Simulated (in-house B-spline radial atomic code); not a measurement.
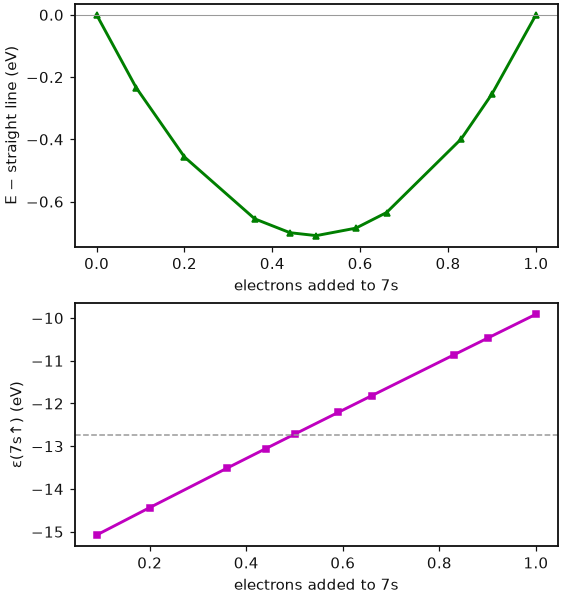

Method: scalar-relativistic (spin-free one-electron X2C) PBEsol, spin-polarised, spherical fractional occupations, Fermi nucleus, basis-set limit; computed with an in-house B-spline radial code. The occupation of the 7s shell is varied from Fm²⁺ ([Rn] 5f12 (high spin)) to Fm⁺ ([Rn] 5f12 7s1 (high spin)), with spherical fractional occupations. The plot shows the total energy less the straight line between the end points, and the eigenvalue of 7s↑ (the dashed line is minus the energy to take the whole electron out).

### What does the shape say about the method?

The curve is convex (below the straight line), with the largest deviation among the points computed, −0.71 eV, at 0.5. The end points differ by 12.7 eV, the energy to take the electron out. The eigenvalue, which is the slope of the energy (Janak's theorem), moves from −15.1 eV at 0.09 to −9.91 eV at 1; for a straight line it would stay constant, and a parabola would sag by an eighth of this change, scaled to a whole electron, 0.71 eV. Convexity is the delocalisation error: fractional charges are too low in energy.

Cost: 11 timed runs behind this took 0.41 to 0.64 s of wall time each (median 0.41 s), on one thread (processor not recorded).
